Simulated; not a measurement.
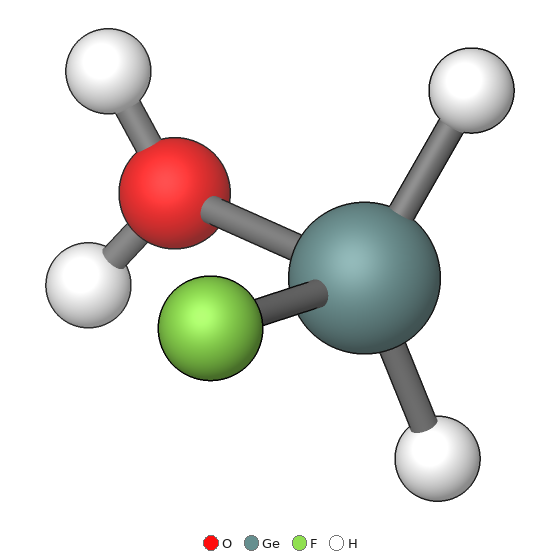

Charge +1, singlet. Computed geometry: PBE0-D4/def2-TZVP optimisation. No frequency run is at hand to confirm it as a minimum. Properties computed with RKS B3LYP-D4/def2-TZVPP.

Question: What is the dispersion correction?

Answer: −11.4 kJ/mol.

Timing: the B3LYP-D4/def2-TZVPP run behind this (7 atoms in its input) needed 0.9 s of wall time on 2 threads of AMD EPYC 9B45. The host was shared, so the time is rough. The program was a development build.
